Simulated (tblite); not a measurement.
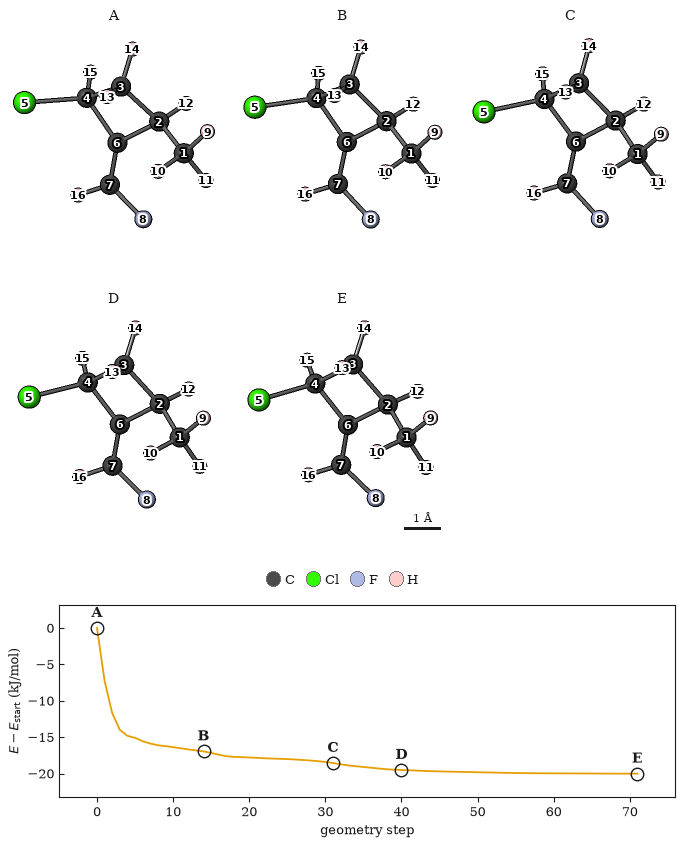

Frames of a relaxation of C₆H₈ClF, marked on the history of the run. A ball-and-stick model, seen at a tilt.

Method: GFN2-xTB geometry optimisation, gas phase in tblite 0.8.0. 

### Describe the path.

The energy falls by 20.0 kJ/mol in 71 geometry steps. The atom that moves furthest after the best rigid fit is Cl5 (0.64 Å). By element the largest moves are Cl 0.64 Å, H 0.39 Å, F 0.31 Å, C 0.20 Å. Some distances before and after: C4–C6 1.523 → 1.498 Å, C2–H12 1.112 → 1.092 Å, C6–C7 1.332 → 1.317 Å, C1–C2 1.507 → 1.520 Å. Bond angles that change, for instance: Cl5–C4–C6 120.4° → 114.9°, C3–C4–C6 83.6° → 89.1°, C3–C2–C6 83.9° → 88.3°. Cost: 0.74 s on 1 thread of Arm Neoverse N1, on a shared host. From step 0 to 14: Cl5 moves most (0.15 Å), energy −17.0 kJ/mol. From step 14 to 31: Cl5 moves most (0.18 Å), energy −1.60 kJ/mol. From step 31 to 40: Cl5 moves most (0.17 Å), energy −0.96 kJ/mol. From step 40 to 71: Cl5 moves most (0.18 Å), energy −0.50 kJ/mol.

```csv
step,"E − E(0), kJ/mol"
0,0.00
1,-7.28
2,-11.70
3,-13.99
4,-14.82
5,-15.09
6,-15.56
7,-15.87
8,-16.11
9,-16.23
10,-16.37
13,-16.82
16,-17.41
20,-17.79
23,-17.94
26,-18.06
29,-18.29
32,-18.73
36,-19.20
39,-19.47
42,-19.59
45,-19.70
49,-19.79
52,-19.87
55,-19.93
58,-19.96
61,-19.98
65,-19.99
68,-20.01
71,-20.02
```
